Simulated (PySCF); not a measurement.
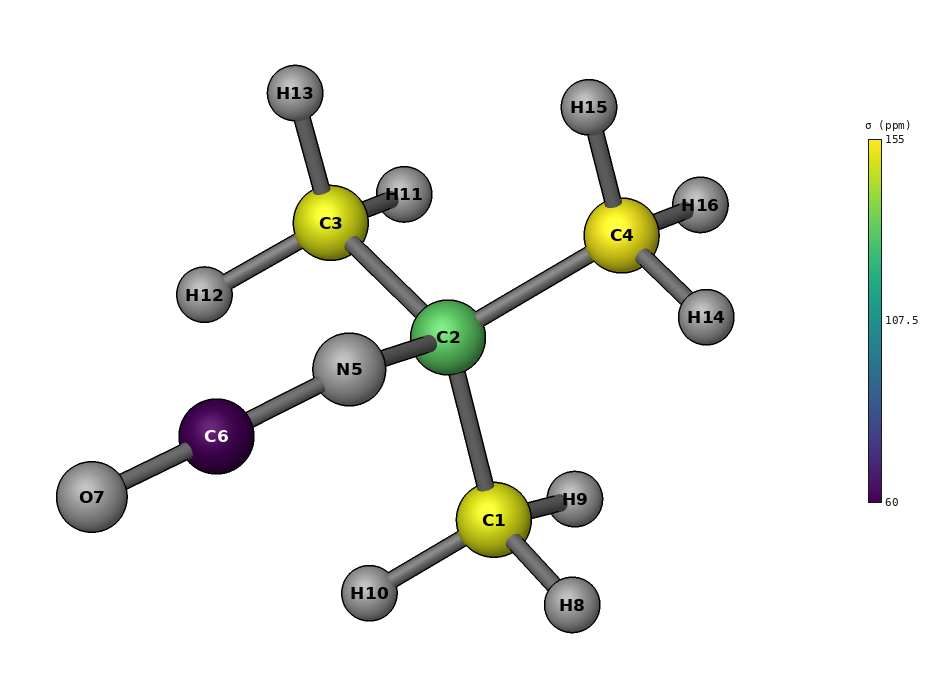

Atoms are coloured by their isotropic NMR shieldings (C only, the others grey). The geometry was computed by an optimisation with PBE0-D3(BJ)/def2-SVP. No frequency run is at hand to confirm it as a minimum. Method: GIAO PBE0/pcSseg-1 NMR shielding, non-relativistic, IEF-PCM chloroform (PySCF 2.14.0).

Give the isotropic NMR shieldings of the C atoms atom by atom.

| atom | σ (ppm) |
| --- | --- |
| C1 | 150.1 |
| C2 | 130.9 |
| C3 | 150.1 |
| C4 | 152.9 |
| C6 | 60.7 |

Cost: the PBE0/pcSseg-1 NMR shielding run behind this (16 atoms in its input) took 17 s of wall time on one thread of Arm Neoverse V1, with a peak memory of 1.1 GiB. The host was shared, so the time is rough.
